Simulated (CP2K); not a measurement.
# doublet CH3AlO+: levels of theory compared

Aim: a comparison of 3 runs (PM3, GFN2-xTB, PM6) of doublet CH3AlO+. 

The results are computed with CP2K 2026.2.

4 further runs of the same task are left out: 4 set aside as unsound or not needed.

## 1. The system as given

CH3AlO+ has 6 atoms, charge +1, and is taken as a doublet. SMILES of the parent species: `[CH3][Al]=[O]`. Geometry: relaxed at PBE0-D4/def2-TZVP. That shape belongs to the parent species and isn't relaxed for this state.

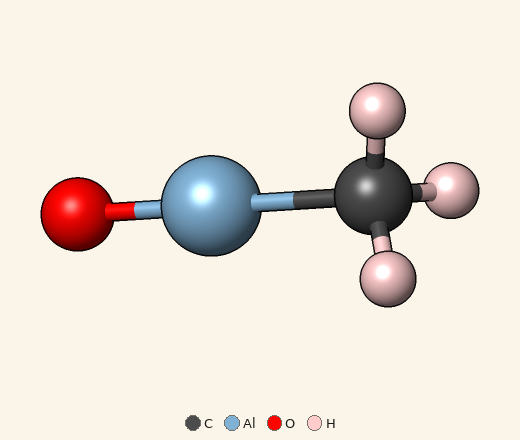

Viewed from a chosen angle; carbon dark grey, aluminium light blue, oxygen red, hydrogen pink.

## 2. The energy at PM3 (run 1)

File job.inp:

```
&FORCE_EVAL
  METHOD Quickstep
  &DFT
    CHARGE 1
    MULTIPLICITY 2
    SPIN_POLARIZED T
    &QS
      METHOD PM3
      EPS_DEFAULT 1.0E-10
      &SE
        &COULOMB
          CUTOFF [angstrom] 50
          RC_RANGE [angstrom] 0
        &END COULOMB
        &EXCHANGE
          CUTOFF [angstrom] 50
          RC_RANGE [angstrom] 0
        &END EXCHANGE
      &END SE
    &END QS
    ! cluster boundary conditions
    &POISSON
      PERIODIC NONE
      POISSON_SOLVER ANALYTIC
    &END POISSON
    ! SCF settings
    &SCF
      SCF_GUESS ATOMIC
      EPS_SCF 1.0E-07
      MAX_SCF 30
      &OT
        MINIMIZER DIIS
        PRECONDITIONER FULL_ALL
      &END OT
      &OUTER_SCF
        EPS_SCF 1.0E-07
        MAX_SCF 10
      &END OUTER_SCF
    &END SCF
    &PRINT
      &MOMENTS
        PERIODIC F
        REFERENCE COM
        MAX_MOMENT 1
      &END MOMENTS
      &MO_CUBES
        NLUMO 5
        NHOMO -1
        WRITE_CUBE F
      &END MO_CUBES
      &HIRSHFELD OFF
      &END HIRSHFELD
    &END PRINT
  &END DFT
  &SUBSYS
    &CELL
      ABC 13 13.4 12.6
      PERIODIC NONE
    &END CELL
    &COORD
      C      5.973450     7.431800     6.051600
      Al     7.082650     6.092200     6.899500
      O      7.997650     4.987300     7.599100
      H      6.451150     8.412700     6.103100
      H      5.002350     7.494500     6.547800
      H      5.808550     7.183000     5.000900
    &END COORD
  &END SUBSYS
&END FORCE_EVAL

&GLOBAL
  PROJECT job
  RUN_TYPE ENERGY
  PRINT_LEVEL MEDIUM
&END GLOBAL
```

Command:

```sh
$ OMP_NUM_THREADS=1 cp2k.psmp job.inp > job.out
```

Standard output:

```text
CP2K| version string:                                       CP2K version 2026.2
[...]
 GLOBAL| Method name                                                        CP2K
[...]
 GLOBAL| Run type                                                         ENERGY
[...]
                             - Atoms:                                          6
[...]
                             - Spherical basis functions:                     15
[...]
 Number of electrons:                                                          8
[...]
     1 OT DIIS     0.15E+00    0.1     0.20570695       -15.8088850644 -1.58E+01
[...]
    25 OT DIIS     0.15E+00    0.0     0.00000006       -18.3158015839 -2.91E-12
  *** SCF run converged in    25 steps ***
  Core-core repulsion energy [eV]:                            522.62706815630293
  Core Hamiltonian energy [eV]:                              -770.73447370119095
  Two-electron integral energy [eV]:                         -500.58180398796480
  Electronic energy [eV]:                                   -1021.02537569517335
  Total energy [eV]:                                         -498.39830753887054
  Atomic reference energy [eV]:                               506.87514467920437
  Heat of formation [kcal/mol]:                               195.48052382577202
[...]
 SE_DIPOLE| Moment [Debye]          0.88575065      -1.04997732       0.67759409
 SE_DIPOLE| Derivative [a.u.]       0.00000000       0.00000000       0.00000000
 *** WARNING in qs_scf_post_se.F:140 :: Printing of MO cube files not ***
 *** implemented for Semi-Empirical method.                           ***
 ENERGY| Total FORCE_EVAL ( QS ) energy [hartree]            -18.315801583857585
[...]
```

Run time: 3.9 s. Hardware: 1 thread of Intel Xeon Platinum 8259CL at 2.50GHz (Skylake/Cascade Lake), shared host; peak memory 0.22 GiB.

## 3. A single-point energy at GFN2-xTB (run 2)

File molecule.inp:

```
&GLOBAL
  PROJECT molecule
  RUN_TYPE ENERGY
  PRINT_LEVEL MEDIUM
&END GLOBAL
&FORCE_EVAL
  METHOD QUICKSTEP
  &DFT
    CHARGE 1
    MULTIPLICITY 2
    UKS T
    # Quickstep
    &QS
      METHOD XTB
      EPS_DEFAULT 1.0E-10
      &XTB
        GFN_TYPE TBLITE
        &TBLITE
          METHOD GFN2
        &END TBLITE
        CHECK_ATOMIC_CHARGES F
      &END XTB
    &END QS
    # cluster boundary conditions
    &POISSON
      PERIODIC NONE
      POISSON_SOLVER ANALYTIC
    &END POISSON
    &SCF
      SCF_GUESS ATOMIC
      EPS_SCF 1.0E-06
      MAX_SCF 150
      ADDED_MOS 2
      &DIAGONALIZATION
        ALGORITHM STANDARD
      &END DIAGONALIZATION
      &MIXING
        METHOD DIRECT_P_MIXING
        ALPHA 0.4
      &END MIXING
      &SMEAR ON
        METHOD FERMI_DIRAC
        ELECTRONIC_TEMPERATURE [K] 300
        FIXED_MAGNETIC_MOMENT 1.0
      &END SMEAR
    &END SCF
    &PRINT
      &MOMENTS
        PERIODIC F
        REFERENCE COM
        MAX_MOMENT 1
      &END MOMENTS
      &MO ON
        ENERGIES T
        OCCUPATION_NUMBERS T
        NDIGITS 6
        &EACH
          QS_SCF 0
        &END EACH
        ADD_LAST NUMERIC
      &END MO
      &HIRSHFELD OFF
      &END HIRSHFELD
    &END PRINT
  &END DFT
  # atoms, cell and kinds
  &SUBSYS
    &CELL
      ABC 15 15.4 14.6
      PERIODIC NONE
    &END CELL
    &COORD
      C     -0.412500     0.498200    -0.315400
      Al     0.696700    -0.841400     0.532500
      O      1.611700    -1.946300     1.232100
      H      0.065200     1.479100    -0.263900
      H     -1.383600     0.560900     0.180800
      H     -0.577400     0.249400    -1.366100
    &END COORD
    &TOPOLOGY
      &CENTER_COORDINATES
      &END CENTER_COORDINATES
    &END TOPOLOGY
  &END SUBSYS
&END FORCE_EVAL
```

Command:

```sh
$ OMP_NUM_THREADS=1 cp2k.psmp -i molecule.inp -o molecule.out
```

Standard output:

```text
CP2K| version string:                                       CP2K version 2026.2
[...]
 GLOBAL| Method name                                                        CP2K
[...]
 GLOBAL| Run type                                                         ENERGY
[...]
                             - Atoms:                                          6
[...]
                             - Spherical basis functions:                     20
[...]
 Number of electrons:                                                          8
[...]
  *** SCF run converged in    24 steps ***
[...]
  Fermi energy:                                                -0.61953051302582
[...]
 TB_DIPOLE| Moment [Debye]         -3.92917398       4.74477905      -3.00365898
 TB_DIPOLE| Derivative [a.u.]       0.00000000       0.00000000       0.00000000
[...]
 ENERGY| Total FORCE_EVAL ( QS ) energy [hartree]             -8.274706251727943
[...]
```

Wall time 1.4 s (1 thread of Intel Xeon Platinum 8259CL at 2.50GHz (Skylake/Cascade Lake), shared host); peak memory 0.22 GiB.

## 4. The energy at PM6 (run 3)

File gas.inp:

```
&FORCE_EVAL
  METHOD QUICKSTEP
  &DFT
    CHARGE 1
    MULTIPLICITY 2
    UNRESTRICTED_KOHN_SHAM T
    ! Quickstep
    &QS
      METHOD PM6
      EPS_DEFAULT 1.0E-10
      &SE
        &COULOMB
          CUTOFF [angstrom] 50
          RC_RANGE [angstrom] 0
        &END COULOMB
        &EXCHANGE
          CUTOFF [angstrom] 50
          RC_RANGE [angstrom] 0
        &END EXCHANGE
      &END SE
    &END QS
    ! cluster boundary conditions
    &POISSON
      PERIODIC NONE
      POISSON_SOLVER ANALYTIC
    &END POISSON
    &SCF
      SCF_GUESS ATOMIC
      EPS_SCF 1.0E-06
      MAX_SCF 150
      ADDED_MOS 8
      &DIAGONALIZATION
        ALGORITHM STANDARD
      &END DIAGONALIZATION
      &MIXING
        METHOD DIRECT_P_MIXING
        ALPHA 0.4
      &END MIXING
    &END SCF
    ! extra output
    &PRINT
      &MOMENTS
        PERIODIC F
        REFERENCE COM
        MAX_MOMENT 1
      &END MOMENTS
      &MO ON
        ENERGIES T
        OCCUPATION_NUMBERS T
        NDIGITS 6
        &EACH
          QS_SCF 0
        &END EACH
        ADD_LAST NUMERIC
      &END MO
      &HIRSHFELD OFF
      &END HIRSHFELD
    &END PRINT
  &END DFT
  &SUBSYS
    ! box in angstrom
    &CELL
      ABC [angstrom] 19 19.4 18.6
      PERIODIC NONE
    &END CELL
    &COORD
      C     -0.412500     0.498200    -0.315400
      Al     0.696700    -0.841400     0.532500
      O      1.611700    -1.946300     1.232100
      H      0.065200     1.479100    -0.263900
      H     -1.383600     0.560900     0.180800
      H     -0.577400     0.249400    -1.366100
    &END COORD
    &TOPOLOGY
      &CENTER_COORDINATES
      &END CENTER_COORDINATES
    &END TOPOLOGY
  &END SUBSYS
&END FORCE_EVAL
&GLOBAL
  PROJECT_NAME gas
  RUN_TYPE ENERGY
  PRINT_LEVEL MEDIUM
&END GLOBAL
```

Command:

```sh
$ OMP_NUM_THREADS=1 cp2k.psmp -i gas.inp > gas.out 2>&1
```

Standard output:

```text
CP2K| version string:                                       CP2K version 2026.2
[...]
 GLOBAL| Method name                                                        CP2K
[...]
 GLOBAL| Run type                                                         ENERGY
[...]
                             - Atoms:                                          6
[...]
                             - Spherical basis functions:                     20
[...]
 Number of electrons:                                                          8
[...]
     1 P_Mix/Diag. 0.40E+00    0.0     0.36983308       -15.2150762211 -1.52E+01
[...]
    17 DIIS/Diag.  0.16E-06    0.0     0.00000030       -18.2496945081 -1.91E-11
  *** SCF run converged in    17 steps ***
  Core-core repulsion energy [eV]:                            546.36719029061544
  Core Hamiltonian energy [eV]:                              -806.90485431245031
  Two-electron integral energy [eV]:                         -472.12355700744962
  Electronic energy [eV]:                                   -1042.96663281617521
  Total energy [eV]:                                         -496.59944252555965
  Atomic reference energy [eV]:                               504.34999217920443
  Heat of formation [kcal/mol]:                               178.73193517228108
[...]
 SE_DIPOLE| Moment [Debye]          0.56475789      -0.67849389       0.42937844
 SE_DIPOLE| Derivative [a.u.]       0.00000000       0.00000000       0.00000000
 ENERGY| Total FORCE_EVAL ( QS ) energy [hartree]            -18.249694508128048
[...]
```

Run time: 1.1 s. Hardware: 1 thread of Intel Xeon Platinum 8259CL at 2.50GHz (Skylake/Cascade Lake), shared host; peak memory 0.22 GiB.

## 5. All runs side by side

| run | level | SCF convergence threshold | iteration cap | energy (Eh) | heat of formation (kcal/mol) | wall time |
| --- | --- | --- | --- | --- | --- | --- |
| 1 | PM3 | 1e-07 | 30 | -18.315802 | 195.5 | 3.9 s |
| 2 | GFN2-xTB | 1e-06 | 150 | -8.274706 | – | 1.4 s |
| 3 | PM6 | 1e-06 | 150 | -18.249695 | 178.7 | 1.1 s |

## 6. Summary of results

```
                                 quantity           value
                      run 3: total energy    -18.24969 Eh
run 3: HOMO energy (highest over α and β)       -17.21 eV
 run 3: LUMO energy (lowest over α and β)        -8.97 eV
                 run 3: heat of formation  178.7 kcal/mol
```

In words: Force-field and semi-empirical energies have zeros of their own, so their totals don't compare. All runs together took 6.4 s, the longest 3.9 s.
